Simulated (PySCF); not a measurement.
# C5H6F2O3: a tour of settings

Aim: see how C5H6F2O3 (`C=COC(=O)COC(F)F`) answers to the choice of functional, basis, grid and SCF options.

Computed with PySCF 2.14.0, with density-fitted response routines of our own, on a single molecule in the gas phase. Atoms count from 0, in the outputs and in this text.

## 1. The starting structure

16 atoms, charge 0, multiplicity 1; geometry from: GFN2-xTB.

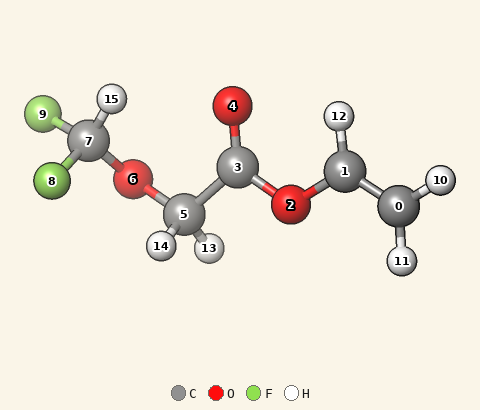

As it starts; carbon grey, oxygen red, fluorine green, hydrogen white, atoms numbered; sticks join atoms by distance.

## 2. NMR shieldings: PBE0/pcSseg-1

The job: settings as JSON, then the geometry in Å.

```
{"job": {"kind": "nmr", "xc": "PBE0", "basis": "pcSseg-1"}, "charge": 0, "multiplicity": 1}
C     -3.597503     0.067217    -0.113963
C     -2.393393    -0.210551     0.345546
O     -1.270863     0.022015    -0.429143
C     -0.070466    -0.278080     0.076035
O      0.126157    -0.742023     1.165088
C      1.010083     0.082145    -0.937606
O      2.280764    -0.451777    -0.624017
C      2.900864     0.077239     0.462566
F      3.139089     1.409183     0.284857
F      4.097427    -0.507031     0.565215
H     -4.466567    -0.114891     0.488652
H     -3.741320     0.478903    -1.096940
H     -2.187223    -0.625796     1.323108
H      0.750425    -0.340112    -1.910359
H      1.052725     1.176453    -1.029328
H      2.362201    -0.033951     1.418879
```

Method: GIAO PBE0/pcSseg-1 NMR shielding, non-relativistic, gas phase.

The run is started by

```
$ OMP_NUM_THREADS=1 python probes_run.py task.json out
```

This one command runs all jobs of the session in turn.

The program printed:

```text
coarse grid: 14584 points
cycle   1  E = -618.4112377745  dE =  1.841e+00  |g| = 1.202e+00  |ddm| = 3.571e+00
cycle   2  E = -617.9156459035  dE =  4.956e-01  |g| = 2.059e+00  |ddm| = 1.877e+00
cycle   3  E = -618.6442665772  dE = -7.286e-01  |g| = 3.482e-01  |ddm| = 1.380e+00
cycle   4  E = -618.6651601240  dE = -2.089e-02  |g| = 1.013e-01  |ddm| = 2.627e-01
cycle   5  E = -618.6667844079  dE = -1.624e-03  |g| = 2.221e-02  |ddm| = 6.016e-02
cycle   6  E = -618.6668766845  dE = -9.228e-05  |g| = 7.680e-03  |ddm| = 1.671e-02
cycle   7  E = -618.6668867304  dE = -1.005e-05  |g| = 2.189e-03  |ddm| = 5.222e-03
cycle   8  E = -618.6668876465  dE = -9.161e-07  |g| = 5.449e-04  |ddm| = 1.903e-03
final grid: 145104 points
cycle   9  E = -618.7710084272  dE = -3.861e-05  |g| = 1.495e-02  |ddm| = 2.687e-02
cycle  10  E = -618.7709581183  dE =  5.031e-05  |g| = 2.273e-02  |ddm| = 2.005e-02
cycle  11  E = -618.7710464607  dE = -8.834e-05  |g| = 2.566e-03  |ddm| = 1.293e-02
cycle  12  E = -618.7710476052  dE = -1.145e-06  |g| = 5.435e-04  |ddm| = 1.672e-03
cycle  13  E = -618.7710476516  dE = -4.641e-08  |g| = 2.049e-04  |ddm| = 4.545e-04
cycle  14  E = -618.7710476599  dE = -8.249e-09  |g| = 5.465e-05  |ddm| = 1.575e-04
cycle  15  E = -618.7710476604  dE = -5.300e-10  |g| = 1.572e-05  |ddm| = 4.191e-05
converged SCF energy = -618.7710476604

GIAO shielding tensors (ppm)
atom      isotropic    diamagn.    paramagn.     s11        s22        s33       span
  0 C       82.329     254.520    -172.190    -23.270    102.100    168.157    191.426
  1 C       38.505     252.964    -214.459    -76.046     69.105    122.455    198.501
  2 O       86.082     402.916    -316.833    -76.744    115.134    219.858    296.602
  3 C       13.605     254.968    -241.364    -93.156     64.029     69.941    163.097
  4 O      -95.379     403.334    -498.713   -388.287   -216.374    318.523    706.810
  5 C      120.514     249.260    -128.746     92.971    104.050    164.522     71.550
  6 O      234.876     394.414    -159.538    189.663    232.662    282.303     92.640
  7 C       63.106     244.251    -181.145     45.896     69.716     73.706     27.810
  8 F      282.323     472.819    -190.496    217.399    257.705    371.864    154.464
  9 F      278.014     465.070    -187.056    190.882    297.912    345.247    154.365
 10 H       26.634      27.330      -0.696     24.837     25.454     29.610      4.773
 11 H       26.451      30.921      -4.470     23.834     24.844     30.676      6.841
 12 H       23.737      30.905      -7.168     20.209     22.244     28.757      8.548
 13 H       27.075      29.745      -2.670     21.996     27.353     31.875      9.879
 14 H       26.950      30.923      -3.973     22.340     27.439     31.071      8.731
 15 H       24.279      29.129      -4.850     19.762     24.738     28.336      8.574
```

Run time: 31 s. Hardware: 1 thread of Arm Neoverse V2, shared host; peak memory 0.87 GiB.

Shifts follow as δ = σ(reference) − σ, with reference shieldings (ppm) from runs at the same level and on the same kind of geometry: 1H TMS 31.72, 13C TMS 186.9, 19F CFCl3 170.9, 17O H2O 336.1. The references are single molecules in the gas phase, so shifts against H2O, NH3, PH3, H3PO4 or CFCl3 are not on the usual liquid scales and can be off by tens of ppm. Atoms listed in one row are averaged.

```csv
atoms,environment,σ (ppm),δ (ppm),δ scaled to CDCl3
C3,ester carbonyl carbon,13.6,173.3,167.2
C1,alkene carbon bearing oxygen,38.5,148.4,142.9
C7,sp3 CH bonded to 2 F and O,63.1,123.8,118.9
C0,β carbon of an enol-ether or enamine type C=C,82.3,104.6,100.2
C5,"sp3 CH2 bonded to O, α to a carbonyl",120.5,66.4,62.9
H12,hydrogen on an alkene carbon bearing oxygen,23.74,7.98,7.63
H15,hydrogen on an sp3 CH bonded to 2 F and O,24.28,7.44,7.12
H11,hydrogen on a β carbon of an enol-ether or enamine type C=C,26.45,5.27,5.07
H10,hydrogen on a β carbon of an enol-ether or enamine type C=C,26.63,5.08,4.90
"H13, H14","hydrogen on an sp3 CH2 bonded to O, α to a carbonyl",27.01,4.70,4.54
O4,ester carbonyl oxygen,-95.4,431.5,–
O2,ester alkoxy oxygen,86.1,250.0,–
O6,ether oxygen,234.9,101.2,–
"F8, F9",fluorine of a CF2 group,280.2,-109.2,–
```

The scaled column applies a straight-line fit of computed shieldings to shifts measured in CDCl3, and one for carbons that bear F (root-mean-square error 0.16 ppm for H, 1.9 ppm for C).

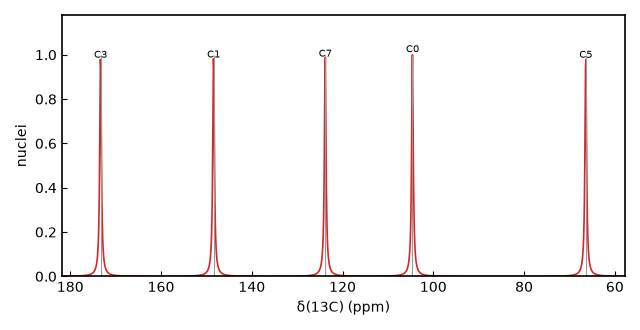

13C lines at the computed shifts, without couplings. Lines are broadened to a width of 0.43 ppm (Lorentzian).

Charges from the same density, by scheme (e):

```
 atoms  Mulliken    IAO  Hirshfeld  ESP fit
    C0     -0.17  -0.34      -0.11    -0.60
    C1      0.04   0.04       0.03     0.21
    O2     -0.43  -0.31      -0.07    -0.38
    C3      0.43   0.51       0.22     0.71
    O4     -0.40  -0.44      -0.23    -0.49
    C5      0.07  -0.11       0.00    -0.17
    O6     -0.47  -0.36      -0.14    -0.29
    C7      0.67   0.60       0.20     0.42
F8, F9     -0.29  -0.30      -0.11    -0.20
```

ESP fit charges:

C0 -0.60; C1 0.21; O2 -0.38; C3 0.71; O4 -0.49; C5 -0.17; O6 -0.29; C7 0.42; F8 -0.21; F9 -0.19; H10 0.23; H11 0.25; H12 0.11; H13 0.17; H14 0.13; H15 0.09

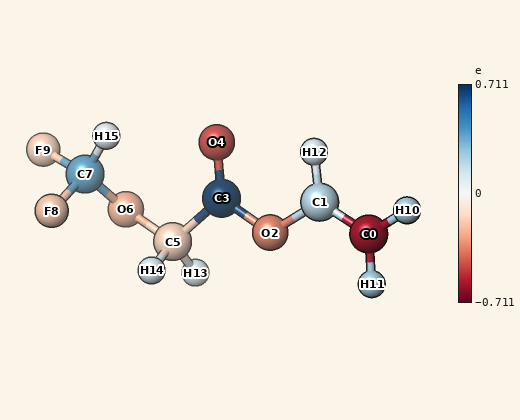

ESP fit charges, as colours on the atoms.

Mayer bond orders: C0–C1 1.97, C1–O2 0.90, O2–C3 1.06, C3–O4 1.94, C3–C5 0.95, C5–O6 0.92, O6–C7 1.02, C7–F8 0.94, C7–F9 1.02.

Orbitals, density, ELF and potential are computed afterwards from the orbital file.

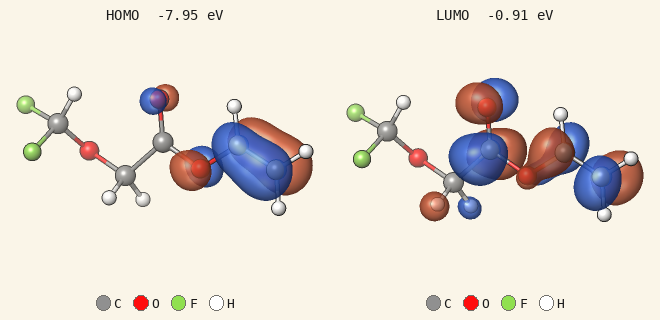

PBE0/pcSseg-1 orbitals near the gap, drawn at the value that encloses 70 % of each; the two colours are the two signs.

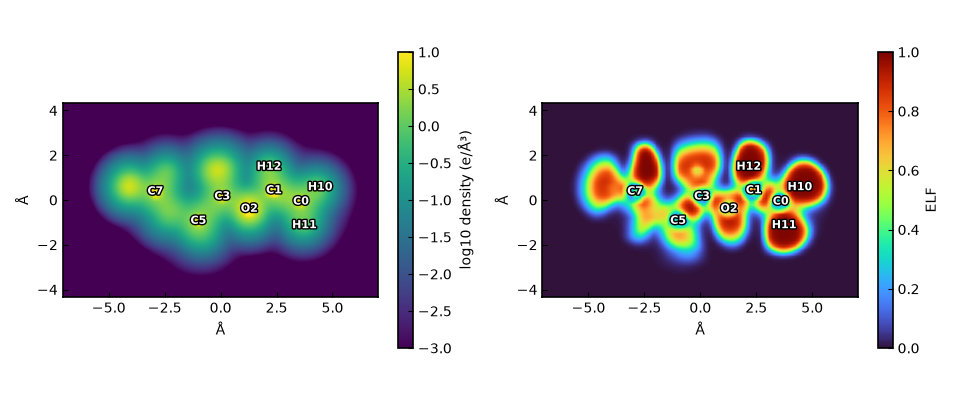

Density (left) and ELF (right) in a plane through or near 9 of the atoms.

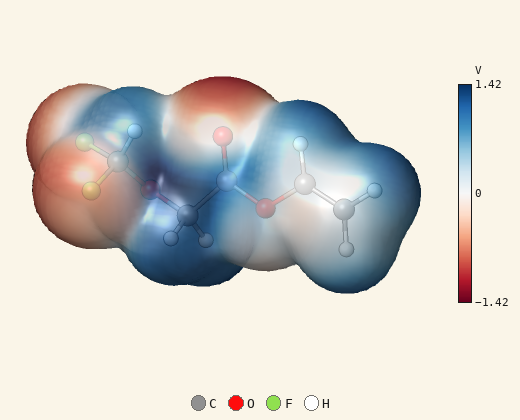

Electrostatic potential on the surface of density 0.002 e/bohr³; red is low, blue high. It runs from -1.05 V near O4 to 1.42 V near H14.

## 3. Excited states and response: PBE0/def2-SVPD

Same as in step 2 but for these lines:

```diff
@@ -1,2 +1,2 @@
-{"job": {"kind": "nmr", "xc": "PBE0", "basis": "pcSseg-1"}, "charge": 0, "multiplicity": 1}
+{"job": {"kind": "uv", "xc": "PBE0", "basis": "def2-SVPD", "nstates": 6, "ntriplets": 2}, "charge": 0, "multiplicity": 1}
 C     -3.597503     0.067217    -0.113963
```

Level: TDDFT PBE0/def2-SVPD, vertical, gas phase, core orbitals frozen in the response.

The program printed:

```text
coarse grid: 14584 points
cycle   1  E = -618.0567931867  dE =  1.764e+00  |g| = 1.142e+00  |ddm| = 5.913e+00
cycle   2  E = -617.5706570649  dE =  4.861e-01  |g| = 1.987e+00  |ddm| = 3.385e+00
cycle   3  E = -618.2797314321  dE = -7.091e-01  |g| = 3.293e-01  |ddm| = 2.406e+00
cycle   4  E = -618.2992153621  dE = -1.948e-02  |g| = 9.555e-02  |ddm| = 4.309e-01
cycle   5  E = -618.3007629812  dE = -1.548e-03  |g| = 2.174e-02  |ddm| = 1.113e-01
cycle   6  E = -618.3008550068  dE = -9.203e-05  |g| = 6.913e-03  |ddm| = 3.693e-02
cycle   7  E = -618.3008635928  dE = -8.586e-06  |g| = 2.092e-03  |ddm| = 8.696e-03
final grid: 145104 points
cycle   8  E = -618.4041451441  dE = -3.198e-05  |g| = 1.484e-02  |ddm| = 1.264e-01
cycle   9  E = -618.4040839583  dE =  6.119e-05  |g| = 2.345e-02  |ddm| = 4.246e-02
cycle  10  E = -618.4041856066  dE = -1.016e-04  |g| = 2.374e-03  |ddm| = 2.621e-02
cycle  11  E = -618.4041866443  dE = -1.038e-06  |g| = 4.973e-04  |ddm| = 2.862e-03
cycle  12  E = -618.4041866852  dE = -4.083e-08  |g| = 1.969e-04  |ddm| = 7.655e-04
cycle  13  E = -618.4041866930  dE = -7.882e-09  |g| = 5.757e-05  |ddm| = 2.702e-04
cycle  14  E = -618.4041866937  dE = -6.855e-10  |g| = 1.683e-05  |ddm| = 8.485e-05
converged SCF energy = -618.4041866937

Static polarisability (au): isotropic 76.204, principal 54.944 66.843 106.826

Singlet excitations
state   eV       nm        f      main configurations
  1   5.7274    216.5   0.00120   H-1->L 0.84
  2   6.2367    198.8   0.33453   H->L 0.93
  3   7.3195    169.4   0.03419   H->L+2 0.89, H->L+3 0.09
  4   7.3652    168.3   0.00199   H-2->L 0.76, H-1->L 0.11
  5   7.6309    162.5   0.20596   H->L+1 0.83
  6   7.6974    161.1   0.00629   H-1->L+1 0.83, H-2->L 0.08

Triplet excitations (Tamm-Dancoff, eV): 4.2233 5.2176
```

It took 55 s on 1 thread of Arm Neoverse V2, shared host; peak memory 1 GiB.

The orbitals next to the gap, with their largest atomic shares:

```csv
orbital,eV,atoms
HOMO−3,-10.40,"O6 26 %, O4 15 %, F8 12 %"
HOMO−2,-9.86,"O6 48 %, O4 23 %, C5 5 %"
HOMO−1,-8.70,"O4 41 %, O6 17 %, C5 10 %"
HOMO,-8.00,"C0 37 %, C1 29 %, O2 18 %"
LUMO,-1.05,"C3 28 %, O4 20 %, C0 16 %"
LUMO+1,0.29,"C1 26 %, C0 19 %, O2 14 %"
LUMO+2,0.44,"C3 18 %, C5 14 %, C1 10 %"
```

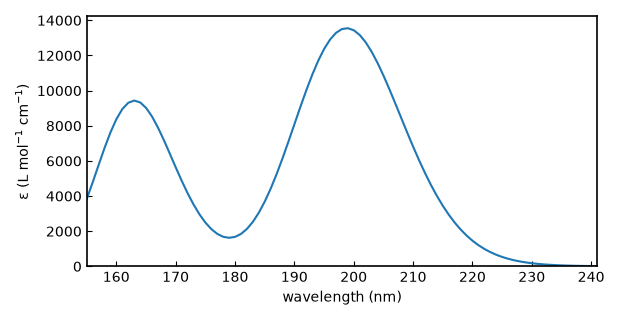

Absorption spectrum: each of the 6 states is a Gaussian band of 0.4 eV half-width at 1/e. Beyond the last state computed it falls off for lack of states.

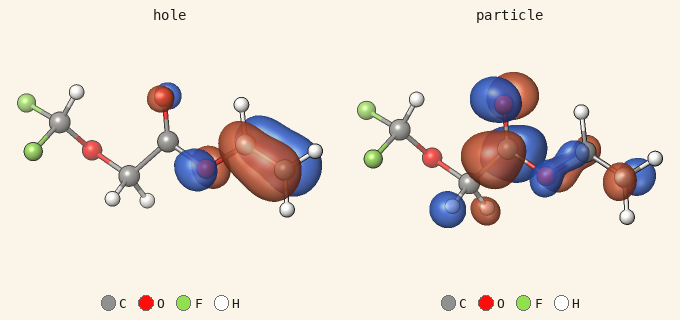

Leading natural transition orbitals of singlet state 2: the electron leaves the hole (left) for the particle orbital (right).

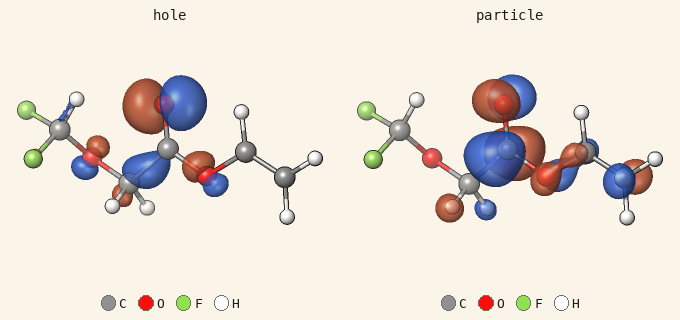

Leading natural transition orbitals of singlet state 1: the electron leaves the hole (left) for the particle orbital (right).

Further results of this job:

```csv
property,computed
dipole moment (D),3.98
polarisability (Å³),11.29
HOMO–LUMO gap (eV),6.94
−ε(HOMO) (eV),8.00
```

## 4. Spin-spin couplings: PW91/6-311G**

Same as in step 3 but for these lines:

```diff
@@ -1,2 +1,2 @@
-{"job": {"kind": "uv", "xc": "PBE0", "basis": "def2-SVPD", "nstates": 6, "ntriplets": 2}, "charge": 0, "multiplicity": 1}
+{"job": {"kind": "j", "xc": "PW91", "basis": "6-311G**", "grid": 3}, "charge": 0, "multiplicity": 1}
 C     -3.597503     0.067217    -0.113963
```

With the program's defaults for keys left out, this is: PW91/6-311G** indirect spin-spin coupling, non-relativistic, gas phase.

The program printed:

```text
coarse grid: 14584 points
cycle   1  E = -619.1015925927  dE =  1.708e+00  |g| = 1.382e+00  |ddm| = 3.367e+00
cycle   2  E = -617.7300287754  dE =  1.372e+00  |g| = 3.014e+00  |ddm| = 2.992e+00
cycle   3  E = -619.3259747137  dE = -1.596e+00  |g| = 7.076e-01  |ddm| = 2.490e+00
cycle   4  E = -619.4180031845  dE = -9.203e-02  |g| = 2.096e-01  |ddm| = 5.490e-01
cycle   5  E = -619.4243704689  dE = -6.367e-03  |g| = 7.830e-02  |ddm| = 1.462e-01
cycle   6  E = -619.4255763227  dE = -1.206e-03  |g| = 2.258e-02  |ddm| = 5.670e-02
cycle   7  E = -619.4256544966  dE = -7.817e-05  |g| = 9.402e-03  |ddm| = 1.807e-02
cycle   8  E = -619.4256722346  dE = -1.774e-05  |g| = 3.190e-03  |ddm| = 8.497e-03
cycle   9  E = -619.4256745620  dE = -2.327e-06  |g| = 1.057e-03  |ddm| = 2.565e-03
final grid: 200208 points
cycle  10  E = -619.4543755855  dE = -7.322e-05  |g| = 1.724e-02  |ddm| = 3.786e-02
cycle  11  E = -619.4542105959  dE =  1.650e-04  |g| = 3.437e-02  |ddm| = 2.794e-02
cycle  12  E = -619.4544200149  dE = -2.094e-04  |g| = 5.867e-03  |ddm| = 2.170e-02
cycle  13  E = -619.4544261744  dE = -6.160e-06  |g| = 1.806e-03  |ddm| = 4.314e-03
cycle  14  E = -619.4544266075  dE = -4.331e-07  |g| = 8.107e-04  |ddm| = 1.435e-03
cycle  15  E = -619.4544267325  dE = -1.250e-07  |g| = 2.801e-04  |ddm| = 6.360e-04
cycle  16  E = -619.4544267496  dE = -1.717e-08  |g| = 6.545e-05  |ddm| = 2.100e-04
cycle  17  E = -619.4544267507  dE = -1.033e-09  |g| = 2.105e-05  |ddm| = 5.782e-05
cycle  18  E = -619.4544267508  dE = -8.549e-11  |g| = 3.569e-06  |ddm| = 1.398e-05
converged SCF energy = -619.4544267508

Indirect spin-spin couplings (Hz)
  i      j    bonds     total        FC       PSO       DSO        SD
  0 C   10 H    1    147.864   146.554     0.686     0.624         -
  0 C   11 H    1    138.134   136.763     0.705     0.666         -
  0 C   12 H    2      9.003    10.224    -0.683    -0.538         -
  1 C   10 H    2     10.375    12.024    -1.226    -0.423         -
  1 C   11 H    2     -6.696    -4.999    -1.250    -0.447         -
  1 C   12 H    1    167.758   166.790    -0.132     1.100         -
  1 C   13 H    4     -0.211    -0.136     0.173    -0.248         -
  1 C   14 H    4     -0.482    -0.418     0.163    -0.227         -
  2 O    8 F    5     -0.428    -0.454    -0.032     0.059    -0.001
  2 O    9 F    5     -1.373    -1.441    -0.062     0.129     0.002
  2 O   10 H    3    -10.522   -10.806     0.021     0.263         -
  2 O   11 H    3     -3.376    -3.633     0.325    -0.068         -
  2 O   12 H    2     -1.164    -1.279    -0.007     0.121         -
  2 O   13 H    3      0.560     0.575     0.124    -0.138         -
  2 O   14 H    3      1.026     1.035     0.079    -0.088         -
  3 C    8 F    4      2.186     2.090     0.163     0.034    -0.100
  3 C    9 F    4      0.396     0.460     0.098    -0.182     0.020
  3 C   10 H    4      0.611     0.631     0.300    -0.320         -
  3 C   11 H    4     -0.412    -0.441     0.295    -0.266         -
  3 C   12 H    3      3.204     3.604    -0.563     0.163         -
  3 C   13 H    2     -4.359    -4.442    -0.174     0.257         -
  3 C   14 H    2     -1.573    -1.738    -0.159     0.324         -
  3 C   15 H    4      0.312     0.443    -0.492     0.361         -
  4 O    8 F    5     -0.840    -0.600    -0.439     0.040     0.158
  4 O    9 F    5     -0.909    -0.628    -0.506     0.052     0.173
  4 O   13 H    3     -0.540    -0.770    -0.021     0.252         -
  4 O   14 H    3     -0.075    -0.226    -0.035     0.186         -
  4 O   15 H    5     -0.210    -0.290     0.461    -0.381         -
  5 C    8 F    3      1.717     1.789    -0.037     0.095    -0.131
  5 C    9 F    3      3.297     1.967     0.534    -0.411     1.207
  5 C   10 H    5      1.048     1.076     0.189    -0.218         -
  5 C   11 H    5      0.596     0.587     0.071    -0.062         -
  5 C   13 H    1    134.564   133.443    -0.063     1.184         -
  5 C   14 H    1    129.181   127.995    -0.066     1.252         -
  5 C   15 H    3      0.867     0.854    -0.061     0.074         -
  6 O    8 F    2     -2.842     3.702    -0.360     0.007    -6.191
  6 O    9 F    2    -34.210   -39.110     6.095    -0.041    -1.154
  6 O   13 H    2    -12.979   -12.275    -0.642    -0.062         -
  6 O   14 H    2     -1.937    -1.366    -0.582     0.011         -
  6 O   15 H    2     -5.138    -5.504     0.320     0.046         -
  7 C    8 F    1   -342.313  -330.571   -23.046     1.276    10.028
  7 C    9 F    1   -344.130  -325.144   -28.644     1.251     8.407
  7 C   13 H    3      8.336     8.356     0.423    -0.443         -
  7 C   14 H    3      2.984     2.985    -0.206     0.205         -
  7 C   15 H    1    200.957   200.007    -0.906     1.855         -
  8 F    9 F    2     61.117   -29.525    27.012    -0.412    64.042
  8 F   13 H    4      0.569     0.949     0.971    -1.197    -0.154
  8 F   14 H    4      2.434     1.527    -0.386     1.614    -0.322
  8 F   15 H    2     81.335    87.285    -2.041    -0.389    -3.521
  9 F   13 H    4     -1.027    -0.878     1.086    -1.437     0.202
  9 F   14 H    4     -1.955    -0.829     0.535    -1.461    -0.200
  9 F   15 H    2     64.494    69.509    -1.036    -0.641    -3.339
 10 H   11 H    2     -3.031    -2.799     3.399    -3.631         -
 10 H   12 H    3      5.559     5.865     0.308    -0.614         -
 10 H   13 H    6     -0.354    -0.205     0.666    -0.815         -
 10 H   14 H    6     -0.415    -0.277     0.642    -0.780         -
 11 H   12 H    3     10.850    11.726     2.334    -3.210         -
 11 H   13 H    6     -0.184    -0.177    -0.037     0.031         -
 11 H   14 H    6     -0.266    -0.245     0.076    -0.097         -
 13 H   14 H    2    -14.902   -14.896     1.473    -1.480         -
 13 H   15 H    4     -0.763    -0.485     1.568    -1.845         -
 14 H   15 H    4      0.312     0.364     0.195    -0.248         -
```

Wall time 44 s (1 thread of Arm Neoverse V2, shared host); peak memory 0.74 GiB.

The basis is not made for couplings: without tight functions at the nuclei these values are rough.

Couplings of 1 Hz or more, nine at most for each number of bonds, with means over like pairs (isotopes 13C, 19F, 1H, 17O):

```csv
pair,bonds,J (Hz),Fermi contact (Hz),dihedral (°)
C7–F8,1,-343.2,-327.9,–
C7–H15,1,201.0,200.0,–
C1–H12,1,167.8,166.8,–
C0–H10,1,147.9,146.6,–
C0–H11,1,138.1,136.8,–
C5–H13,1,131.9,130.7,–
F8–H15,2,72.9,78.4,–
F8–F9,2,61.1,-29.5,–
O6–F8,2,-18.5,-17.7,–
H13–H14,2,-14.9,-14.9,–
C1–H10,2,10.4,12.0,–
C0–H12,2,9.0,10.2,–
O6–H13,2,-7.5,-6.8,–
C1–H11,2,-6.7,-5.0,–
O6–H15,2,-5.1,-5.5,–
H11–H12,3,10.8,11.7,-180
O2–H10,3,-10.5,-10.8,180
C7–H13,3,5.7,5.7,–
H10–H12,3,5.6,5.9,0
O2–H11,3,-3.4,-3.6,0
C3–H12,3,3.2,3.6,0
C5–F8,3,2.5,1.9,–
C3–F8,4,1.3,1.3,–
```

The spin-dipole term was solved for some atoms only; pairs without it lack that part.

The response was solved for the nuclei of F, H alone, so couplings that need other nuclei can be missing.

Quadrupole couplings from the field gradients of the same density:

```csv
atom,isotope,eQq/h (MHz),η
O6,17O,-11.5,0.90
O2,17O,-9.442,0.13
O4,17O,8.872,0.18
```

Joined with the shifts from before (PBE0/pcSseg-1, unscaled), the couplings predict the line list below for 300 MHz.

1H NMR δ 7.98 (dd, J = 10.8, 5.6 Hz, 1H), 7.44 (t, J = 72.9 Hz, 1H), 5.27 (dd, J = 10.8, 3.0 Hz, 1H), 5.08 (dd, J = 5.6, 3.0 Hz, 1H), 4.70 (s, 2H).

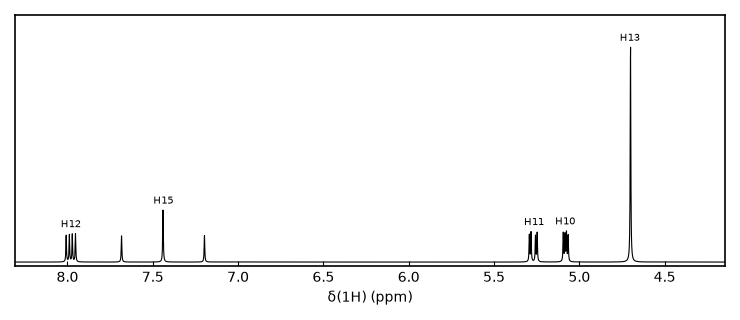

Simulated proton spectrum at 300 MHz, by exact diagonalisation of each spin system; lines 1.2 Hz wide, exchangeable protons uncoupled.

[end of part 1 of 2]
